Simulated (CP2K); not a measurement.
# Benzimidazole: bond lengths and angles

Benzimidazole (C₇H₆N₂), its geometry optimised with PBE in CP2K. Hydrogen atoms carry no label.

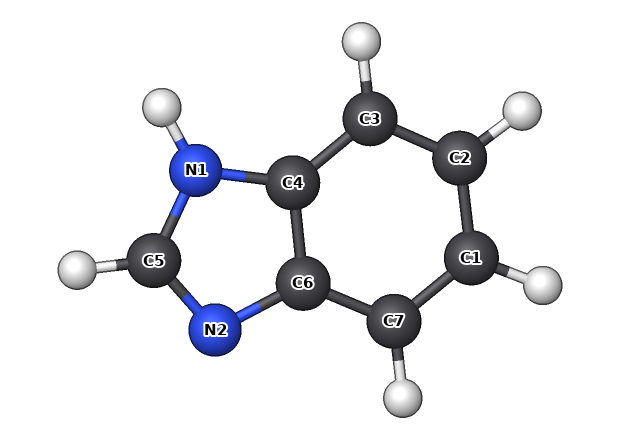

All atoms other than hydrogen lie in one plane, to within 0.01 Å. Among the bonds without hydrogen the shortest is a C–N bond with 1.316 Å, the longest a C–C bond with 1.420 Å. The six bonds of the carbon ring measure 1.393–1.420 Å, between a single bond (about 1.54 Å) and a double bond (about 1.34 Å), as usual in a benzene ring.

```
 bond  length (Å)
C1–C2       1.412
C1–C7       1.393
C2–C3       1.395
C3–C4       1.397
C4–N1       1.386
C4–C6       1.420
N1–C5       1.382
C5–N2       1.316
N2–C6       1.394
C6–C7       1.402
```

| angle | degrees |
| --- | --- |
| C2–C1–C7 | 121.5 |
| C1–C2–C3 | 121.5 |
| C2–C3–C4 | 116.6 |
| C3–C4–N1 | 132.9 |
| C3–C4–C6 | 122.6 |
| N1–C4–C6 | 104.5 |
| C4–N1–C5 | 106.9 |
| N1–C5–N2 | 113.5 |
| C5–N2–C6 | 104.5 |
| C4–C6–N2 | 110.6 |
| C4–C6–C7 | 119.7 |
| N2–C6–C7 | 129.7 |
| C1–C7–C6 | 118.0 |

Run time: 3.4 min on 2 threads of Arm Neoverse V1, shared host (CP2K, relaxation, PBE, C7H6N2, 15 atoms, basis TZV2P-MOLOPT).
